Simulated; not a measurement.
# Relaxation of MoPt2F4

Wanted: the geometry at rest of MoPt2F4 (a structure type of another compound, with these elements put in), relaxing cell and atoms, and its electronic structure there.

Method: DFT, r2SCAN, no spin polarisation, plane waves, PAW.

### Step 1. Geometry

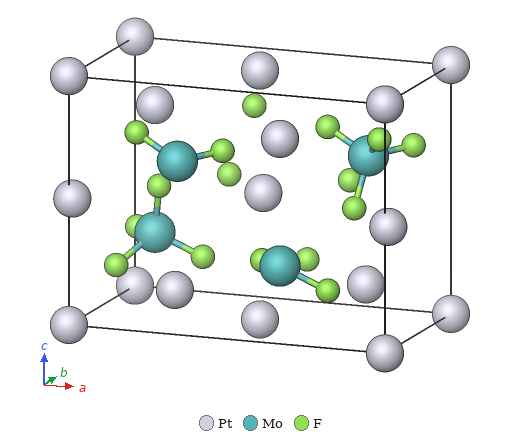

The cell, seen slightly off an axis (platinum light grey, molybdenum teal, fluorine green). The cell drawn here is the conventional one.

The structure is monoclinic, space group C2 (No. 5). The conventional cell has a = 10.041 Å, b = 6.099 Å, c = 7.640 Å, α = 90.00°, β = 91.05°, γ = 90.00°. Around Pt (site symmetry 2) lie 6 F at 2.59 to 2.80 Å. Pt (site symmetry 2) is surrounded by 6 F at 2.61 to 2.93 Å. Pt (site symmetry 1) is surrounded by 4 F at 2.43 to 2.80 Å. Around Mo (site symmetry 1) lie 4 F at 1.62 to 1.71 Å. F (site symmetry 1) has 1 Mo at 1.63 Å as nearest neighbours. Around F (site symmetry 1) lie 1 Mo at 1.62 Å. Only part of the 8 independent sites is listed.

The coordinates stand in the input below.

The first density is read from a saved solution for the starting cell.

### Step 2. The relaxation

input.yaml

```yaml
crystal:
  lattice:
    - [5.020499, 3.049745, 0.0]
    - [5.020499, -3.049745, 0.0]
    - [0.140004, 0.0, -7.639]
  atoms:
    - { symbol: Pt, position: [0.0, 0.0, 0.0] }
    - { symbol: Pt, position: [0.0506, 0.9494, 0.5] }
    - { symbol: Pt, position: [0.34068, 0.32648, 0.82233] }
    - { symbol: Pt, position: [0.67352, 0.65932, 0.17767] }
    - { symbol: Mo, position: [0.688, 0.6366, 0.6919] }
    - { symbol: Mo, position: [0.3634, 0.312, 0.3081] }
    - { symbol: F, position: [0.6401, 0.7421, 0.4901] }
    - { symbol: F, position: [0.2579, 0.3599, 0.5099] }
    - { symbol: F, position: [0.7957, 0.3297, 0.7127] }
    - { symbol: F, position: [0.6703, 0.2043, 0.2873] }
    - { symbol: F, position: [0.8826, 0.7226, 0.7833] }
    - { symbol: F, position: [0.2774, 0.1174, 0.2167] }
    - { symbol: F, position: [0.3989, 0.7685, 0.7993] }
    - { symbol: F, position: [0.2315, 0.6011, 0.2007] }
  symmetry: { tolerance: 0.0003 }
kpoints:
  mp_grid: { grid: [4, 4, 4], shift: [0, 0, 0] }
magnetization:
  spin_polarized: false
scf:
  occupations: { method: gaussian, width: 0.0166 }
  lower_state_search: "off"
hamiltonian:
  pseudopotentials: { kind: paw }
  xc: r2scan
basis:
  ecutwfc: 500
  fft_grid_basis: typed
relax:
  max_steps: 40
  cell: { p_target: 0.0 }
  f_tol: 0.03
output:
  forces: true
  stress: true
  eigenvalues: true
  populations: true
  elf: true
  write_potential: true
  volumetric_format: npy
  dos:
    e_range: [-12, 8]
    de: 0.05
    projected: { site_lists: { F: [F], Mo: [Mo], Pt: [Pt] } }
  write_density: true
  bader: false
checkpoint:
  read: saved_state
```

The run is started by

```
$ dft run input.yaml --threads 2 --pin off --max-ram 2560MiB --backend cpu --events-out ev --progress --plain --runs-dir out
```

What it wrote (excerpt; [...] marks lines left out):

```text
Warning: RAYON_NUM_THREADS=2 ignored (pool sized by the plan → 2); use --threads N
[...]
Pseudopotentials: kind: paw
Pseudopotential: Pt, paw, valence charge 18, recommended cutoff 500 eV (meta_gga), Pt.paw
Pseudopotential: Mo, paw, valence charge 14, recommended cutoff 500 eV (meta_gga), Mo.paw
Pseudopotential: F, paw, valence charge 7, recommended cutoff 500 eV (meta_gga), F.paw
Functional definition: r2SCAN
[...]
Crystal: 14 atoms, lattice volume = 233.925 Å³
Basis set: ecut = 500 eV, 5937 PW (Γ), exchange–correlation on 180×180×240 points (64 copies of the dense FFT grid, shifted against one another)
Bands: 94, of which v1, the nominal top of the filled ones, is band 78 counted from 1 (77 counted from 0)
Symmetry: 2 space group operations
Space group: C2 (ITA 5), of the structure as read, at distance tolerance 1.8e-3 Å
k-points: 24 of 64 (time reversal used)
[...]
SCF iter   1: F=-66532.338337 eV  HF=-66532.286330 eV  |F-HF|=5.20e-2  |Δ(HF+E_count)|=         —  Δρ=2.53e-3  dr2=4.85e-3  dr2_τ=4.62e-3  ethr=2.63e-6  ⟨swp⟩=3.6  Hψ=12910  notcnv=0
[...]
relax step   1: F+E_penalty+E_count = -66532.34291608 eV  Δ(F+E_penalty+E_count) = +0.000e0 eV  max|allowed force component| = 9.520e0 eV/Å  Δτ_max = 0.0000 Å  P = +29.127 GPa  Ω = 233.925 Å³  (10 SCF iters, dr2 threshold 1.00e-7 eV, accepted)
[...]
relax step   2: F+E_penalty+E_count = -66538.91619184 eV  Δ(F+E_penalty+E_count) = -6.573e0 eV  max|allowed force component| = 3.425e0 eV/Å  Δτ_max = 0.1976 Å  P = +7.973 GPa  Ω = 243.466 Å³  energy of the carried Pulay correction = -7.852e-3 eV  (17 SCF iters, dr2 threshold 1.40e-6 eV, accepted)
[...]
SCF iter   3: F=-66538.887142 eV  HF=-66542.284250 eV  |F-HF|=3.40e0  |Δ(HF+E_count)|=    2.43e0  Δρ=5.36e-2  dr2=5.05e0  dr2_τ=3.38e-1  ethr=3.10e-3  ⟨swp⟩=2.4  Hψ=3358  notcnv=0  defer=247
```

### Step 3. More of the same log

The log, continued (excerpt; [...] marks lines left out):

```text
SCF iter   4: F=-66535.570303 eV  HF=-66541.942531 eV  |F-HF|=6.37e0  |Δ(HF+E_count)|=   3.42e-1  Δρ=3.96e-2  dr2=7.14e0  dr2_τ=2.99e-1  ethr=3.10e-3  ⟨swp⟩=2.0  Hψ=4257  notcnv=0  defer=207
[...]
relax step   3: F+E_penalty+E_count = -66541.68228229 eV  Δ(F+E_penalty+E_count) = -2.766e0 eV  max|allowed force component| = 2.278e0 eV/Å  Δτ_max = 0.1951 Å  P = -0.156 GPa  Ω = 239.302 Å³  energy of the carried Pulay correction = -4.489e-3 eV  (18 SCF iters, dr2 threshold 1.40e-6 eV, accepted)
[...]
relax step  12: F+E_penalty+E_count = -66552.92480698 eV  Δ(F+E_penalty+E_count) = -4.984e-1 eV  max|allowed force component| = 2.778e0 eV/Å  Δτ_max = 0.1603 Å  P = +3.002 GPa  Ω = 196.004 Å³  energy of the carried Pulay correction = +3.737e-2 eV  (10 SCF iters, dr2 threshold 1.40e-6 eV, accepted)
[...]
relax step  30: F+E_penalty+E_count = -66556.16380944 eV  Δ(F+E_penalty+E_count) = -3.855e-3 eV  max|allowed force component| = 1.122e-1 eV/Å  Δτ_max = 0.0251 Å  P = -0.051 GPa  Ω = 231.291 Å³  energy of the carried Pulay correction = -1.242e-2 eV  (8 SCF iters, dr2 threshold 1.32e-6 eV, accepted)
[...]
relax step  37: F+E_penalty+E_count = -66556.18236580 eV  Δ(F+E_penalty+E_count) = -1.909e-4 eV  max|allowed force component| = 5.990e-3 eV/Å  Δτ_max = 0.0107 Å  P = -0.006 GPa  Ω = 233.914 Å³  energy of the carried Pulay correction = -1.559e-3 eV  (13 SCF iters, accepted)
relax step  38: F+E_penalty+E_count = -66556.18231807 eV  Δ(F+E_penalty+E_count) = +4.772e-5 eV  max|allowed force component| = 1.298e-2 eV/Å  Δτ_max = 0.0147 Å  P = +0.003 GPa  Ω = 234.424 Å³  energy of the carried Pulay correction = -1.831e-3 eV  (13 SCF iters, accepted)
[...]
SCF iter   2: F=-66556.184059 eV  HF=-66556.184045 eV  |F-HF|=1.33e-5  |Δ(HF+E_count)|=   6.89e-4  Δρ=8.01e-5  dr2=4.90e-7  dr2_τ=9.58e-6  ethr=1.17e-9  ⟨swp⟩=2.0  Hψ=3981  notcnv=0
```

### Step 4. More of the same log

The log, continued:

```text
SCF iter   3: F=-66556.184059 eV  HF=-66556.184059 eV  |F-HF|=2.24e-8  |Δ(HF+E_count)|=   1.36e-5  Δρ=7.39e-6  dr2=6.91e-8  dr2_τ=2.77e-8  ethr=3.14e-10  ⟨swp⟩=2.0  Hψ=3552  notcnv=0
SCF iter   4: F=-66556.184059 eV  HF=-66556.184059 eV  |F-HF|=2.94e-9  |Δ(HF+E_count)|=   2.37e-8  Δρ=1.44e-6  dr2=5.20e-9  dr2_τ=1.29e-9  ethr=4.43e-11  ⟨swp⟩=2.0  Hψ=3087  notcnv=0
SCF iter   5: F=-66556.184059 eV  HF=-66556.184059 eV  |F-HF|=8.44e-10  |Δ(HF+E_count)|=   1.02e-9  Δρ=7.71e-7  dr2=1.27e-9  dr2_τ=3.35e-10  ethr=3.34e-12  ⟨swp⟩=2.8  Hψ=3443  notcnv=0
SCF iter   6: F=-66556.184059 eV  HF=-66556.184059 eV  |F-HF|=1.46e-11  |Δ(HF+E_count)|=  7.28e-11  Δρ=3.08e-7  dr2=1.52e-10  dr2_τ=4.13e-11  ethr=1.00e-12  ⟨swp⟩=1.0  Hψ=2256  notcnv=0
SCF iter   7: F=-66556.184059 eV  HF=-66556.184059 eV  |F-HF|=5.82e-11  |Δ(HF+E_count)|=  4.37e-11  Δρ=1.43e-7  dr2=5.95e-11  dr2_τ=8.50e-12  ethr=1.00e-12  ⟨swp⟩=6.0  Hψ=9500  notcnv=0
SCF 39 converged in 7 iterations: F = -66556.184059 eV  dr2 = 5.95e-11
relax step  39: F+E_penalty+E_count = -66556.18405887 eV  Δ(F+E_penalty+E_count) = -1.741e-3 eV  max|allowed force component| = 1.297e-2 eV/Å  Δτ_max = 0.0000 Å  P = -0.003 GPa  Ω = 234.424 Å³  stress off target by 1.45e-2 GPa  SCF on the basis re-selected at this cell (its energy is not comparable with the rows above)  (7 SCF iters)
basis re-selected at this cell: Δ(F+E_penalty+E_count) = -1.741e-3 eV, ΔP = -0.006 GPa vs the last step (what re-selecting the basis moved, of the pressure what is left beyond the Pulay correction that the steps carried, after the strain that the cell walked since its last selection, with what the two solves' SCF thresholds leave and, on support functions, any second-order correction that the steps lacked; it is no measure of the basis error at this ecutwfc). This SCF's stress stands 1.45e-2 GPa from its target on what of the cell is left free (relax.cell.stress_tol is 5.00e-2 GPa) and its largest allowed force component is 1.30e-2 eV/Å (relax.f_tol is 3.00e-2 eV/Å): within both
SCF converged after 7 iterations
Free energy (F): -66556.184059 eV
Harris-Foulkes:  -66556.184059 eV  (|F-HF|=5.82e-11)
Internal energy: -66556.184059 eV  (E = F + TS)
E sigma→0 (E₀):  -66556.184059 eV
Fermi energy:    8.244484 eV
--- Per-component energies (eV) ---
  E_band       = -2359.995631
  E_kinetic    = 5079.120110
  E_local      = -18531.655002  (includes V_loc(G=0)·N_el)
  E_nonlocal   = 1676.607979
  E_hartree    = 7020.073778
  E_xc         = -1979.717253
  E_vxc        = -2774.151144  (∫ρ·V_xc dr)
  E_paw        = -45977.685002  (= ΣΔE_a)
  E_vpaw       = -2037.613685  (= ΣTr[D̂ρ^β])
  E_aug_tail   = 0.008848  (compensation charges beyond the density's cutoff)
  E_vtau       = 187.539681  (kinetic-family band-sum trace: ∫τ·v_τ [+ j·A + Jᵃ·Aᵃ] dr)
  E_ewald      = -13841.317999
  E_core_change = -1.619517  (= ΣΔE_core)
  E_smearing   = -0.000000  (= −TS)
  E_closure    = 0.000000  (closes the sum)
  Σ components = -66556.184059   (vs F -66556.184059, Δ=0.00e0)
--- Forces (eV/Å), atoms counted from 1 ---
  atom   1  Pt    -0.00000000    -0.00463154    -0.00000000
  atom   2  Pt     0.00000000     0.01297375     0.00000000
  atom   3  Pt    -0.00188915     0.00326438     0.00047043
  atom   4  Pt     0.00188915     0.00326438    -0.00047043
  atom   5  Mo     0.00026110    -0.00397552     0.00013626
  atom   6  Mo    -0.00026110    -0.00397552    -0.00013626
  atom   7  F      0.00181306     0.00025683    -0.00098041
  atom   8  F     -0.00181306     0.00025683     0.00098041
  atom   9  F     -0.00129546    -0.00210698     0.00018401
  atom  10  F      0.00129546    -0.00210698    -0.00018401
  atom  11  F     -0.00338853     0.00087329     0.00329292
  atom  12  F      0.00338853     0.00087329    -0.00329292
  atom  13  F     -0.00154994    -0.00247342     0.00088381
  atom  14  F      0.00154994    -0.00247342    -0.00088381
  max |Σ_I F_I| component: 1.94e-5 eV/Å
--- Stress (GPa, compression-positive) ---
       -0.003000       0.000000      -0.013031
        0.000000      -0.007489       0.000000
       -0.013034       0.000000       0.000337
  P = ⅓ Tr σ = -0.0034 GPa (-0.034 kbar)
--- Band table (eV; the first three rows and the last of 24) ---
  k-point 0: bands = ["-92.4888", "-92.1994", "-92.1989", "-91.0645", "-57.0405", "-57.0397", "-46.3735", "-46.3693", "-46.3547", "-46.3388", "-45.9302", "-45.9217", "-45.6653", "-45.2683", "-45.2673", "-45.0415", "-44.9635", "-44.0088", "-30.7580", "-30.7575", "-30.2965", "-30.2891", "-30.1273", "-30.1020", "-17.5852", "-17.4963", "-17.2745", "-17.2533", "-17.0765", "-16.9430", "-16.7622", "-16.7228", "0.2842", "0.3304", "0.4900", "0.7090", "0.7949", "0.9091", "0.9873", "1.1673", "1.3628", "1.3741", "1.5549", "1.6452", "1.7682", "2.4906", "2.6488", "2.7435", "2.8008", "2.9050", "2.9352", "3.1144", "3.1591", "3.1718", "3.2274", "3.3173", "3.7497", "3.9694", "4.1911", "4.4270", "4.4402", "4.7791", "4.7942", "5.0304", "5.0480", "5.1229", "5.1376", "5.2613", "5.5098", "5.6129", "5.6281", "6.0870", "6.6962", "6.7974", "7.3433", "7.5275", "7.7728", "7.8580", "8.6560", "8.7902", "9.0785", "9.1718", "9.2408", "9.4787", "9.4865", "9.8198", "10.6204", "12.7233", "12.8264", "14.1591", "14.4831", "14.6396", "15.0043", "15.7245"]
  k-point 1: bands = ["-92.4888", "-92.1994", "-92.1989", "-91.0645", "-57.0405", "-57.0397", "-46.3730", "-46.3700", "-46.3547", "-46.3388", "-45.9303", "-45.9216", "-45.6653", "-45.2683", "-45.2673", "-45.0415", "-44.9635", "-44.0088", "-30.7580", "-30.7575", "-30.2965", "-30.2891", "-30.1273", "-30.1021", "-17.5742", "-17.5095", "-17.2766", "-17.2546", "-17.0669", "-16.9462", "-16.7605", "-16.7253", "0.2920", "0.3400", "0.5046", "0.6918", "0.7453", "0.8804", "1.0366", "1.1658", "1.3366", "1.3655", "1.4877", "1.7007", "1.9516", "2.5192", "2.6011", "2.7291", "2.7989", "2.9022", "2.9703", "2.9986", "3.1078", "3.1385", "3.2406", "3.2911", "3.7645", "3.9955", "4.1332", "4.2655", "4.4699", "4.8208", "4.9560", "5.0139", "5.0500", "5.1447", "5.2353", "5.3054", "5.5284", "5.5506", "5.6631", "6.1641", "6.5701", "6.8393", "7.1622", "7.5477", "7.7619", "7.8417", "8.7583", "8.8195", "9.0580", "9.1886", "9.2850", "9.3281", "9.4740", "10.0283", "10.7077", "12.3926", "12.7477", "13.9317", "14.4101", "14.6184", "15.1329", "15.8580"]
  k-point 2: bands = ["-92.4888", "-92.1994", "-92.1989", "-91.0645", "-57.0405", "-57.0397", "-46.3719", "-46.3711", "-46.3547", "-46.3387", "-45.9304", "-45.9215", "-45.6653", "-45.2683", "-45.2673", "-45.0415", "-44.9635", "-44.0088", "-30.7580", "-30.7575", "-30.2965", "-30.2891", "-30.1272", "-30.1022", "-17.5543", "-17.5315", "-17.2802", "-17.2538", "-17.0576", "-16.9496", "-16.7587", "-16.7281", "0.3036", "0.3442", "0.5370", "0.6391", "0.7314", "0.8364", "1.1232", "1.1474", "1.2826", "1.3683", "1.4544", "1.7444", "2.1865", "2.4687", "2.5577", "2.7461", "2.7901", "2.8303", "2.9211", "3.0075", "3.0443", "3.1258", "3.2533", "3.2640", "3.8021", "3.9556", "4.1227", "4.1752", "4.5086", "4.8884", "4.9256", "4.9878", "5.0694", "5.1677", "5.3582", "5.3856", "5.5025", "5.5611", "5.7032", "6.3235", "6.3882", "6.8584", "6.9652", "7.5670", "7.7453", "7.8279", "8.7673", "9.0095", "9.0259", "9.1549", "9.2084", "9.3441", "9.4344", "10.1756", "10.9755", "11.8330", "12.7191", "13.8356", "14.4007", "14.6630", "15.1470", "15.9385"]
  k-point 23: bands = ["-92.4888", "-92.1994", "-92.1989", "-91.0645", "-57.0405", "-57.0397", "-46.3719", "-46.3711", "-46.3547", "-46.3387", "-45.9304", "-45.9215", "-45.6653", "-45.2684", "-45.2673", "-45.0415", "-44.9635", "-44.0088", "-30.7584", "-30.7571", "-30.2966", "-30.2892", "-30.1272", "-30.1021", "-17.5223", "-17.5115", "-17.3104", "-17.2697", "-17.0611", "-16.9542", "-16.7590", "-16.7260", "0.2416", "0.2926", "0.5520", "0.7019", "0.7543", "0.9321", "1.0522", "1.1132", "1.4239", "1.4783", "1.7172", "1.8189", "2.0443", "2.3615", "2.3969", "2.5338", "2.6426", "2.7543", "2.8575", "3.0112", "3.0382", "3.1663", "3.2226", "3.3059", "3.8085", "3.9157", "4.1160", "4.1911", "4.4845", "4.8098", "4.9189", "4.9944", "5.1406", "5.1562", "5.3343", "5.3851", "5.5644", "5.6000", "5.7020", "6.4706", "6.8448", "6.8766", "6.9441", "7.5680", "7.5988", "7.8801", "8.7824", "9.0478", "9.1194", "9.1522", "9.1975", "9.2815", "9.4883", "10.1414", "11.1209", "11.6446", "12.5094", "12.8191", "13.6348", "14.0371", "15.3623", "16.4792"]
--- Relaxed structure (36 steps of the walk, 33 accepted, 3 SCFs on fresh bases) ---
  F+E_penalty+E_count = -66556.18405887 eV   max|allowed force component| = 1.297e-2 eV/Å   (the final SCF, on the basis selected at the relaxed cell)
  cell:  # Å, volume = 234.4241 Å³
    - [5.100466614315538, 2.6274441422019406, 1.5099330233080317]
    - [5.100466614315538, -2.6274441422019406, 1.5099330233080317]
    - [-2.155222546041623, 7.634341251052061e-17, -9.38441934019289]
  atoms:
    - { symbol: Pt, position: [-0.11918384879559321, 0.11918384879559321, -1.0694235737213084e-17] }
    - { symbol: Pt, position: [0.062308616625477015, 0.937691383374523, 0.5000000000000001] }
    - { symbol: Pt, position: [0.37456969128790646, 0.25500962146800227, 0.8407010053275945] }
    - { symbol: Pt, position: [0.7449903785319977, 0.6254303087120935, 0.15929899467240544] }
    - { symbol: Mo, position: [0.5215155128504272, 0.7903514806814602, 0.6922992063545446] }
    - { symbol: Mo, position: [0.2096485193185399, 0.47848448714957276, 0.30770079364545533] }
    - { symbol: F, position: [0.7225096241788005, 0.749986931621099, 0.5729481129725549] }
    - { symbol: F, position: [0.2500130683789009, 0.2774903758211994, 0.42705188702744507] }
    - { symbol: F, position: [0.8092805357717396, 0.35307007401330226, 0.6591078412280779] }
    - { symbol: F, position: [0.6469299259866976, 0.19071946422826025, 0.3408921587719221] }
    - { symbol: F, position: [0.9839330560290612, 0.6861272868461618, 0.8726484284344227] }
    - { symbol: F, position: [0.3138727131538378, 0.01606694397093841, 0.12735157156557703] }
    - { symbol: F, position: [0.44205779920017346, 0.6918455925179678, 0.8171965506187642] }
    - { symbol: F, position: [0.3081544074820321, 0.5579422007998263, 0.1828034493812361] }
--- Löwdin populations: 14 sites ---
  site symbol       q [e]
     0     Pt     17.5809
     1     Pt     17.5032
     2     Pt     17.5756
     3     Pt     17.5756
     4     Mo     12.6514
     5     Mo     12.6514
     6      F      7.3764
     7      F      7.3764
     8      F      7.5299
     9      F      7.5299
    10      F      7.5554
    11      F      7.5554
    12      F      7.3970
    13      F      7.3970
  spilling = 0.004773 (of n_electrons = 156.000000)
```

Run time: 51 min. Hardware: 2 threads of Arm Neoverse V1, shared host; peak memory 1.3 GiB.

Step by step, one in 2:

| step | energy from step 1 (eV/cell) | largest force component (eV/Å) | pressure (GPa) | volume (Å³) |
| --- | --- | --- | --- | --- |
| 1 | 0.0000 | 9.5200 | 29.13 | 233.93 |
| 3 | -9.3394 | 2.2777 | -0.16 | 239.30 |
| 5 | -14.2450 | 2.5665 | -6.41 | 224.75 |
| 7x | -14.4898 | 6.8618 | 19.79 | 202.77 |
| 9 | -18.0474 | 1.4819 | -0.47 | 208.49 |
| 11 | -20.0835 | 1.4330 | 0.84 | 197.61 |
| 13 | -21.5496 | 1.5853 | -0.59 | 201.72 |
| 15 | -22.7123 | 0.5454 | 0.54 | 205.46 |
| 17 | -23.1463 | 1.7035 | 1.46 | 209.23 |
| 19 | -23.3402 | 0.2999 | 0.57 | 207.94 |
| 21 | -23.3930 | 0.0435 | 0.12 | 209.55 |
| 23 | -23.3938 | 0.0129 | -0.03 | 209.72 |
| 25 | -23.5667 | 0.0192 | 1.28 | 209.61 |
| 27 | -23.7681 | 0.1643 | 0.58 | 221.22 |
| 29 | -23.8170 | 0.1453 | 0.32 | 231.41 |
| 31 | -23.8215 | 0.0822 | -0.07 | 231.27 |
| 33 | -23.8385 | 0.0117 | 0.05 | 231.26 |
| 35 | -23.8393 | 0.0184 | 0.04 | 233.47 |
| 37 | -23.8394 | 0.0060 | -0.01 | 233.91 |
| 39 | -23.8411 | 0.0130 | 0.00 | 234.42 |

Step 1 is the start. Steps 25, 33, 39 repeat the geometry before on a plane-wave basis chosen anew for that cell, so the energy can jump there without any move; the table keeps such jumps. 3 steps were tried and not accepted (marked x).

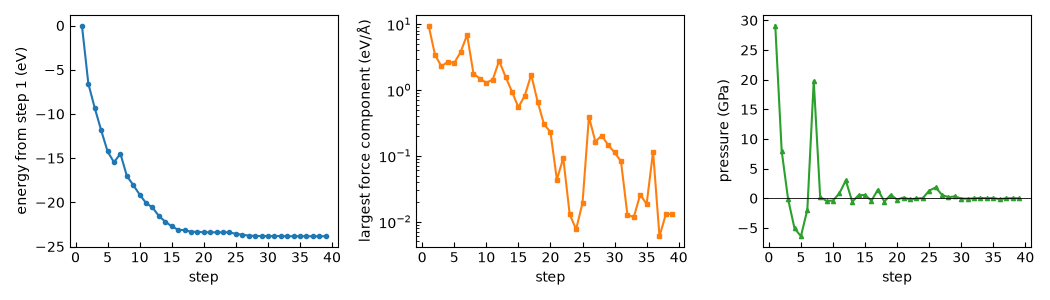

Energy, largest force and pressure along the relaxation.

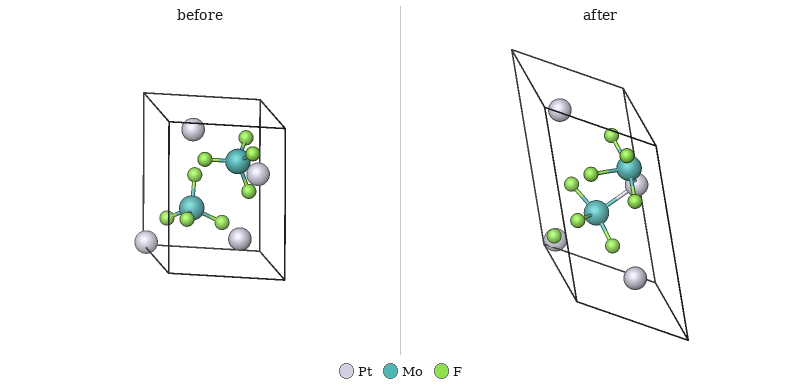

The structure before (left) and after (right), drawn at the same scale. Each atom of the cell is drawn once.

| input's cell | before | after | change |
| --- | --- | --- | --- |
| a (Å) | 5.874 | 5.933 | +1.0 % |
| b (Å) | 5.874 | 5.933 | +1.0 % |
| c (Å) | 7.640 | 9.629 | +26.0 % |
| α (°) | 89.10 | 116.13 | +27.03° |
| β (°) | 89.10 | 116.13 | +27.03° |
| γ (°) | 62.55 | 52.57 | -9.98° |
| volume (Å³/atom) | 16.71 | 16.74 | +0.2 % |

The largest move, 0.84 Å, apart from the change of the cell, is shared by several atoms, Mo5 among them.

[end of part 1 of 2]
